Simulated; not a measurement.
# Run report: GaSb, single-point calculation

- system: GaSb (slab, 4 atoms in the cell)
- method: DFT PBE+D3(BJ), scalar-relativistic, plane waves, PAW, PAW set soft_1, no spin polarisation

Figures and captions count atoms from 1; the log counts them from 0 in places.

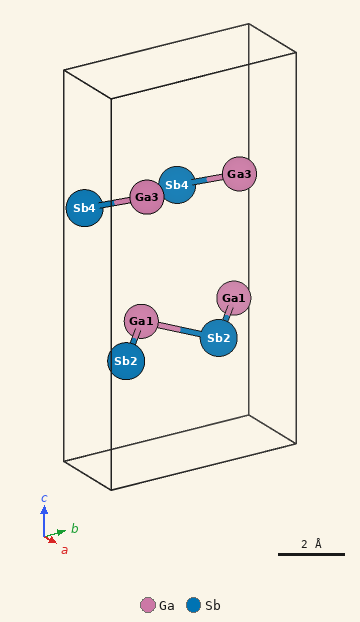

**Figure 1.** The input geometry (ball-and-stick view of the 1 × 2 repeat of the cell, with the vacuum cut short, seen slightly off an axis; atoms are numbered from 1 in the order of the input).

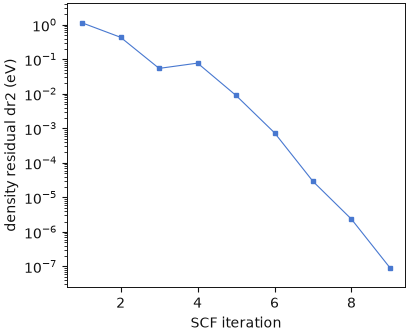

**Figure 2.** Convergence of the self-consistent field: density residual dr2 against the SCF iteration. The residual falls almost steadily, with no more than small rises.

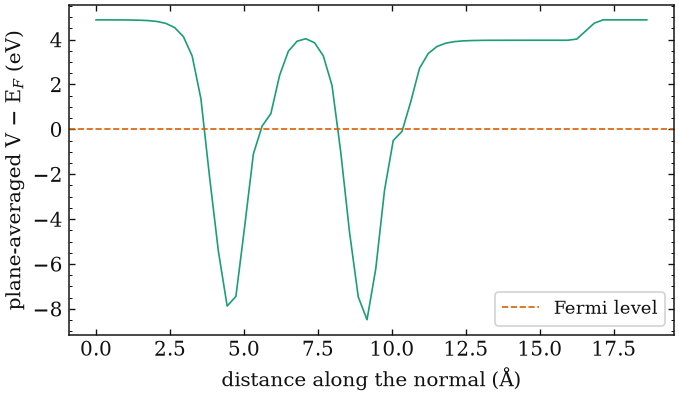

**Figure 3.** Plane average of the electrostatic potential energy of an electron across the cell, from the Fermi level. The vacuum level lies 3.97 eV above the Fermi level on the upper side and 4.88 eV on the lower.

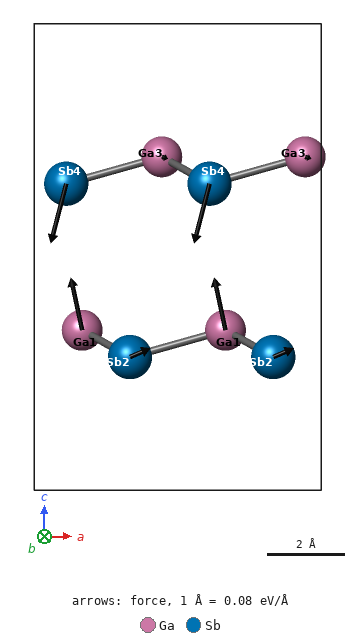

**Figure 4.** Forces on the atoms as black arrows (ball-and-stick view of the 2 × 1 repeat of the cell, with the vacuum cut short, along the b axis; atoms are numbered from 1 in the order of the input). The largest act on Sb4 (0.13 eV/Å); Ga1 (0.11 eV/Å); Sb2 (0.05 eV/Å). The geometry is not a stationary point of this energy.

The input and output of the run follow.

The input:
```yaml
crystal:
  lattice:
    - [4.3491655393, 0.0, 0.0]
    - [-2.1745827696, 3.7664878423, 0.0]
    - [0.0, 0.0, 18.9102905197]
  atoms:
    - { symbol: Ga, position: [0.3333333333, 0.6666666667, 0.2752546427] }
    - { symbol: Sb, position: [0.6666666667, 0.3333333333, 0.2379656725] }
    - { symbol: Ga, position: [0.8888888889, 1.4444444444, 0.516136466] }
    - { symbol: Sb, position: [1.2222222222, 1.1111111111, 0.4788474958] }
basis:
  ecutwfc: 420
kpoints:
  mp_grid: { grid: [6, 6, 1] }
hamiltonian:
  xc: pbe
  pseudopotentials: { kind: paw, paw: { folder: soft_1 } }
  dispersion: d3bj
scf:
  occupations: { method: gaussian, width: 0.05 }
output:
  forces: true
  eigenvalues: true
efield:
  axis: 3
  dipole_correction: true
  ramp_width: 0.04
```

Launched with:
```bash
dft run input.yaml --threads 1 --pin off --max-ram 3072MiB --backend cpu --events-out ev --progress --plain --runs-dir out
```

Log:
```
Engine: dft, x86_64-unknown-linux-gnu
Pseudopotentials: kind: paw
Pseudopotential: Ga, paw, valence charge 13, recommended cutoff 420 eV (normal), [file]
Pseudopotential: Sb, paw, valence charge 15, recommended cutoff 420 eV (normal), [file]
Functional definition: PBE
  parameter kappa = 0.804
  parameter beta = 0.06672455060314922
  exchange = pbe_x(kappa = kappa, mu = beta*pi^2/3)
  correlation = pbe_c(beta = beta)
Crystal: 4 atoms, lattice volume = 309.771 Å³
Basis set: ecut = 420 eV, 6069 PW (Γ), exchange–correlation on 60×60×256 points (8 copies of the dense FFT grid, shifted against one another)
Bands: 34, of which v1, the nominal top of the filled ones, is band 28 counted from 1 (27 counted from 0)
Symmetry: 2 space group operations
Space group: Cm (ITA 8), of the structure as read, at distance tolerance 6.8e-5 Å
k-points: 13 of 36 (time reversal used)
Non-local potential: Ga, projectors of the file, l = 0: 2, l = 1: 2, l = 2: 3, l = 3: 1
Non-local potential: Sb, projectors of the file, l = 0: 2, l = 1: 2, l = 2: 2, l = 3: 1
PAW form: soft (Blöchl's): semilocal exchange-correlation on the pseudo side does not see the compensation charge
PAW one-centre angular grid: Ga, 590 points (default); XC on 64 Gauss nodes
PAW one-centre angular grid: Sb, 590 points (default); XC on 64 Gauss nodes
Initial density: superposition of atomic densities (neutral atoms: chi_scale 0, normalization atom)
Initial wavefunctions: pseudopotential atomic-orbital guess
Functional: x = pbe(κ = 0.804, μ = 0.2195149727645171), c = pbe(β = 0.06672455060314922)
iter 1 solved again at ethr=2.03e-3 eV; its pass at ethr=3.10e-3 eV (dr2=1.14e0 eV) is discarded
SCF iter   1: F=—  HF=-20535.296131 eV  |F-HF|=—  |Δ(HF+E_count)|=         —  Δρ=1.68e-2  dr2=1.14e0  ethr=2.03e-3  p=0.000 e·Å  D=2.44e-6 V/Å  ΔV_dip=-0.00 eV  dr2_dipole=8.64e-2  V_vac-E_F(+/−)=5.44/5.44 eV  ⟨swp⟩=1.0  Hψ=2464  notcnv=0
efield: sawtooth ramp at fractional position 0.8571 (placed from the atoms, in the widest stretch of the axis that holds none; the zero of the levels goes with the place), width 0.0400; the density the first Hamiltonian is built on has a dipole p = 0.000 e·Å; the dipole correction subtracts the counter field D = 2.44e-6 V/Å, which shifts the + side's vacuum level by -0.00 eV against the − side's; the planar-averaged density in the ramp window peaks in size at 2.0e-6 e/Å³
preconditioner: auto → Resta (q_TF=auto, 2.052 Å⁻¹)  ε∞=1.9  [insulator: Δε(μ)=0.726 eV  Ē_g=13.039 eV  σ=0.050 eV  W_gap=1.00  n_scr=54 (ndim 8)  ℏωp=12.7 eV  f_vac=0.521  D(μ)=0.00/eV (n_scr^D=0)  ε∞_Penn≈1.9  vacuum switching on, ρ_ref=1.2e-2 e/Å³]
SCF iter   2: F=—  HF=-20535.133810 eV  |F-HF|=—  |Δ(HF+E_count)|=   1.62e-1  Δρ=9.18e-3  dr2=4.35e-1  ethr=2.03e-3  p=0.157 e·Å  D=9.15e-2 V/Å  ΔV_dip=-1.73 eV  dr2_dipole=1.35e-1  V_vac-E_F(+/−)=4.03/5.76 eV  ⟨swp⟩=4.1  Hψ=1136  notcnv=0  defer=18
preconditioner: auto → LDOS  [insulator: Δε(μ)=0.056 eV  Ē_g=13.292 eV  σ=0.050 eV  W_gap=0.55  n_scr=54 (ndim 8)  ℏωp=12.7 eV  f_vac=0.526  D(μ)=1.48/eV (n_scr^D=4)  ε∞_Penn≈1.9  β→1.0]
SCF iter   3: F=—  HF=-20535.080401 eV  |F-HF|=—  |Δ(HF+E_count)|=   5.34e-2  Δρ=2.76e-3  dr2=5.47e-2  ethr=7.76e-4  p=0.092 e·Å  D=5.38e-2 V/Å  ΔV_dip=-1.02 eV  dr2_dipole=2.80e-5  V_vac-E_F(+/−)=4.09/5.11 eV  ⟨swp⟩=3.4  Hψ=748  notcnv=0  defer=21
SCF iter   4: F=—  HF=-20535.087807 eV  |F-HF|=—  |Δ(HF+E_count)|=   7.41e-3  Δρ=1.99e-3  dr2=7.78e-2  ethr=9.76e-5  p=0.098 e·Å  D=5.71e-2 V/Å  ΔV_dip=-1.08 eV  dr2_dipole=4.05e-3  V_vac-E_F(+/−)=3.77/4.85 eV  ⟨swp⟩=3.2  Hψ=996  notcnv=0  defer=21
SCF iter   5: F=—  HF=-20535.075676 eV  |F-HF|=—  |Δ(HF+E_count)|=   1.21e-2  Δρ=9.14e-4  dr2=8.98e-3  ethr=9.76e-5  p=0.093 e·Å  D=5.43e-2 V/Å  ΔV_dip=-1.03 eV  dr2_dipole=2.63e-3  V_vac-E_F(+/−)=3.90/4.93 eV  ⟨swp⟩=2.5  Hψ=553  notcnv=0  defer=21
SCF iter   6: F=—  HF=-20535.073643 eV  |F-HF|=—  |Δ(HF+E_count)|=   2.03e-3  Δρ=2.01e-4  dr2=7.44e-4  ethr=1.60e-5  p=0.086 e·Å  D=5.02e-2 V/Å  ΔV_dip=-0.95 eV  dr2_dipole=2.70e-4  V_vac-E_F(+/−)=3.95/4.90 eV  ⟨swp⟩=3.0  Hψ=805  notcnv=0  defer=21
SCF iter   7: F=—  HF=-20535.073521 eV  |F-HF|=—  |Δ(HF+E_count)|=   1.21e-4  Δρ=4.83e-5  dr2=2.91e-5  ethr=1.33e-6  p=0.083 e·Å  D=4.83e-2 V/Å  ΔV_dip=-0.91 eV  dr2_dipole=1.02e-5  V_vac-E_F(+/−)=3.97/4.88 eV  ⟨swp⟩=2.0  Hψ=480  notcnv=0  defer=21
SCF iter   8: F=—  HF=-20535.073580 eV  |F-HF|=—  |Δ(HF+E_count)|=   5.86e-5  Δρ=2.22e-5  dr2=2.34e-6  ethr=5.20e-8  p=0.082 e·Å  D=4.80e-2 V/Å  ΔV_dip=-0.91 eV  dr2_dipole=8.60e-7  V_vac-E_F(+/−)=3.97/4.88 eV  ⟨swp⟩=2.0  Hψ=672  notcnv=0  defer=21
SCF iter   9: F=-20535.073580 eV  HF=-20535.073580 eV  |F-HF|=3.38e-8  |Δ(HF+E_count)|=   3.25e-7  Δρ=5.60e-6  dr2=9.16e-8  ethr=1.79e-10  p=0.082 e·Å  D=4.79e-2 V/Å  ΔV_dip=-0.90 eV  dr2_dipole=1.07e-8  V_vac-E_F(+/−)=3.97/4.88 eV  ⟨swp⟩=12.4  Hψ=2659  notcnv=0
SCF 1 converged in 9 iterations: F = -20535.073580 eV  dr2 = 9.16e-8
  greatest PAW one-centre occupation: 0.995 electrons in one spin orbital (limit 2), on the Sb atom at site 3 (counted from 0), in its partial waves of l = 2
SCF converged after 9 iterations
Free energy (F): -20535.073580 eV
Harris-Foulkes:  -20535.073580 eV  (|F-HF|=3.38e-8)
Internal energy: -20535.073580 eV  (E = F + TS)
E sigma→0 (E₀):  -20535.073580 eV
Fermi energy:    0.051916 eV
Dipole field:    D = 0.047967 V/Å  (p = 0.082114 e·Å, saw-weighted, corrected)
Work function:   Φ+ = 3.9729 eV   Φ− = 4.8799 eV
Levels:          The Fermi level and band energies are counted from a zero that moves with the ramp; work functions are not
--- Per-component energies (eV) ---
  E_band       = -937.329485
  E_kinetic    = 546.235350
  E_local      = -25436.573134  (includes V_loc(G=0)·N_el)
  E_nonlocal   = 590.295342
  E_hartree    = 12585.892595
  E_xc         = -321.144181
  E_vxc        = -288.878187  (∫ρ·V_xc dr)
  E_paw        = -13066.046443  (= ΣΔE_a)
  E_vpaw       = -1520.270662  (= ΣTr[D̂ρ^β])
  E_aug_tail   = -0.000107  (compensation charges beyond the density's cutoff)
  E_efield     = 0.001969  (sawtooth field / dipole correction)
  E_vefield    = 0.071586  (∫n·V_field dr)
  E_ewald      = 4567.025498
  E_disp       = -0.760470  (pairwise vdW)
  E_smearing   = -0.000000  (= −TS)
  E_closure    = 0.000000  (closes the sum)
  Σ components = -20535.073580   (vs F -20535.073580, Δ=0.00e0)
--- Forces (eV/Å), atoms counted from 1 ---
  atom   1  Ga    -0.02063897    -0.01191592     0.11110227
  atom   2  Sb     0.03754334     0.02167565     0.01870352
  atom   3  Ga     0.01140595     0.00658523    -0.00385691
  atom   4  Sb    -0.02831472    -0.01634751    -0.12605316
  max |Σ_I F_I| component: 1.04e-4 eV/Å
--- Band table (eV; the first three rows and the last of 13) ---
  k-point 0: bands = ["-28.6679", "-28.6671", "-28.6328", "-28.6286", "-28.6277", "-28.2545", "-28.2532", "-28.2177", "-28.2143", "-28.2123", "-15.1826", "-15.1272", "-15.1268", "-15.0643", "-15.0636", "-14.7727", "-14.7172", "-14.7163", "-14.6539", "-14.6531", "-10.5715", "-10.1408", "-3.4008", "-2.5199", "-0.6355", "-0.6311", "-0.2154", "-0.2138", "0.3152", "0.7365", "2.2251", "3.5232", "3.5784", "3.6178"]
  k-point 1: bands = ["-28.6680", "-28.6662", "-28.6322", "-28.6287", "-28.6279", "-28.2541", "-28.2529", "-28.2170", "-28.2146", "-28.2123", "-15.1780", "-15.1311", "-15.1271", "-15.0662", "-15.0595", "-14.7680", "-14.7206", "-14.7171", "-14.6561", "-14.6487", "-10.3255", "-9.8957", "-3.6587", "-3.1987", "-2.0820", "-1.3882", "-1.0751", "-0.6584", "1.5827", "1.9955", "2.3646", "3.2438", "3.8520", "4.2036"]
  k-point 2: bands = ["-28.6685", "-28.6642", "-28.6308", "-28.6291", "-28.6281", "-28.2544", "-28.2511", "-28.2159", "-28.2151", "-28.2122", "-15.1685", "-15.1393", "-15.1277", "-15.0711", "-15.0502", "-14.7583", "-14.7289", "-14.7176", "-14.6611", "-14.6395", "-9.6604", "-9.2338", "-5.3520", "-4.9298", "-1.9625", "-1.7154", "-1.2971", "-1.0557", "1.0458", "1.6130", "2.0462", "2.6448", "4.4210", "5.1599"]
  k-point 12: bands = ["-28.6681", "-28.6639", "-28.6306", "-28.6294", "-28.6275", "-28.2557", "-28.2491", "-28.2149", "-28.2143", "-28.2135", "-15.1627", "-15.1441", "-15.1282", "-15.0743", "-15.0451", "-14.7534", "-14.7339", "-14.7175", "-14.6630", "-14.6351", "-9.1194", "-8.7004", "-6.3538", "-5.9415", "-1.9750", "-1.5450", "-1.2978", "-0.8716", "0.6311", "1.0911", "1.7236", "2.2366", "4.9294", "5.5265"]
```

Results in brief:

```csv
quantity,value
outcome,converged
electrons treated,56
free energy,−20535.0736 eV
"work function, top face",3.97 eV
"work function, bottom face",4.88 eV
Fermi energy,0.052 eV
gap on the k-point mesh,0.53 eV
work function (upper face),3.97 eV
largest force (length of the vector),0.130 eV/Å
hardware,"1 thread of Intel Xeon (Sapphire Rapids), 32 GiB of memory available, shared host"
wall time,12 s
peak memory,0.51 GiB
```
